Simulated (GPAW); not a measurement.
# Charge redistribution in MgS

MgS, cubic, space group Fm3̄m (No. 225); a = 5.227 Å. The map shows the electron density less that of free, spherical, neutral atoms set at the same places, in a plane through a S atom and its nearest Mg neighbour. It comes from a density by PBE in GPAW (a 450 eV cutoff and 6 × 6 × 6 k-points). The geometry is the one relaxed with PBE. Red marks more electrons than in the free atoms, blue fewer; grey discs hide the 0.65 Å about each nucleus in or near the plane.

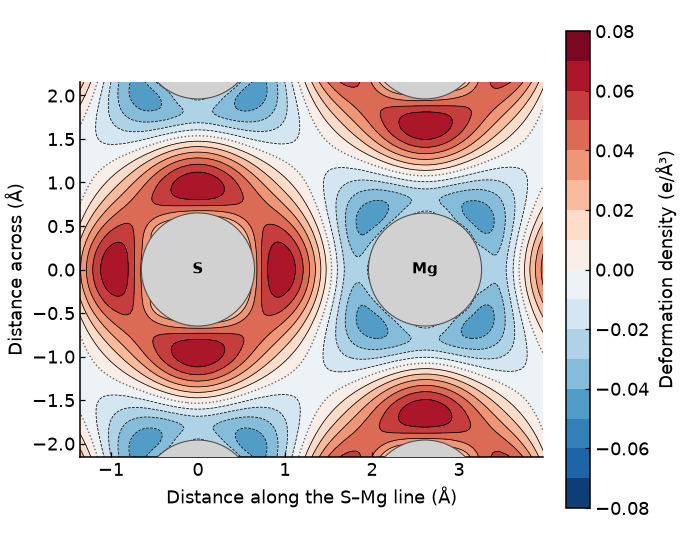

S and Mg are 2.61 Å apart. Along the line between them the deformation density peaks 0.90 Å from S, at 0.074 e/Å³; halfway it is 0.039 e/Å³. In this plane S sits in a shell of extra electrons and Mg in one of missing electrons. Summed over the region nearest to each atom, the charges are S −0.37 e and Mg +0.37 e (positive: electrons lost).

Values given without a source come from calculations.

Measured cost: 4.7 s on 4 MPI ranks of Intel Xeon Platinum 8488C (Sapphire Rapids), shared host (GPAW, SCF and density, PBE, MgS, 2 atoms, k-mesh 6×6×6, cutoff 450 eV).
